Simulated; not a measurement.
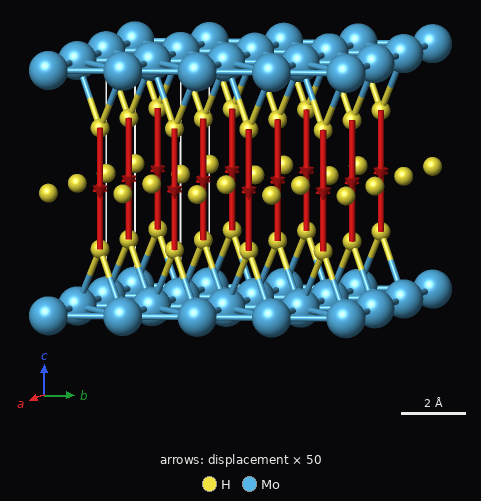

This is a relaxation of crystalline MoH$_{3}$ (a generated structure, set up in Cmmm) (coarse preliminary run). The starting structure is drawn; red arrows show the displacements (the part carried along by the change of the cell is left out), 50 times their true length.

A ball-and-stick model of the cell of the calculation, repeated 3 × 4 × 1 with one cell outlined, seen slightly off an axis.

Level of theory: DFT PBE, scalar-relativistic, plane waves, PAW.

The input:
```yaml
crystal:
  lattice:
    - [1.37401143, -1.9242067, 0.0]
    - [1.37401143, 1.9242067, 0.0]
    - [0.0, 0.0, 7.86368944]
  atoms:
    - { symbol: H, position: [0.5, 0.5, 0.74670601] }
    - { symbol: H, position: [0.0, 0.0, 0.5] }
    - { symbol: H, position: [0.5, 0.5, 0.25329399] }
    - { symbol: Mo, position: [0.0, 0.0, 0.0] }
basis:
  ecutwfc: 420
kpoints:
  mp_grid: { grid: [8, 8, 2] }
hamiltonian:
  xc: pbe
scf:
  occupations: { method: gaussian, width: 0.1 }
  lower_state_search: "off"
output:
  forces: true
  stress: true
  eigenvalues: true
relax:
  adjacent_minimum: "off"
  f_tol: 0.04
  max_steps: 70
  cell: { stress_tol: 0.4 }
```

Launched with:
```bash
dft run input.yaml --threads 1 --pin off --max-ram 2560MiB --backend cpu --events-out ev --progress --plain --runs-dir out
```

Atoms of which element are displaced furthest, and by how much?

Answer. Hydrogen: up to 0.045 Å, against 0.000 Å for molybdenum.

What happened in the run?

Answer. The largest moves relative to the cell, 0.045 Å, are those of H1 and H3. H1 goes along −c. Mo stays in place. Cell: a = b 2.364 → 2.721 Å (+15.1 %), c 7.864 → 4.098 Å (−47.9 %), γ 108.9° → 112.0°. Volume −32.3 %. Among the contacts that change: H2–Mo4 3.932 → 2.049 Å, H1–Mo4 2.420 → 1.868 Å, Mo4–Mo4 2.364 → 2.721 Å, Mo4–Mo4 (another image) 2.748 → 3.045 Å. New near contacts form: H2–Mo4 (3.93 → 2.05 Å). Among the angles between lasting bonds that change: Mo4–Mo4–Mo4 108.9° → 112.0°, Mo4–Mo4–Mo4 71.1° → 68.0°. The space group stays Cmmm (No. 65). Over 15 accepted moves (17 points after the start) the energy falls by 4.598 eV per cell of the calculation. Largest force component: 1.6 eV/Å at the start, 0.0057 eV/Å at the end. Pressure: 5.23 GPa at the start and −0.08 GPa at the end. The SCF was repeated twice at an unchanged geometry on a basis and grid sized afresh for the cell, which shifted the energy by 11.0 meV per cell of the calculation at most.

Limits of the set-up: the k-point mesh may be coarse for a cell with partly filled bands.

Timing: the PBE cell relaxation behind this (4 atoms in its input) needed 41 s (wall time) on one thread of Intel Xeon at 2.7 GHz, with a peak memory of 0.34 GiB. The host was shared, so the time is rough. The program was a development build.
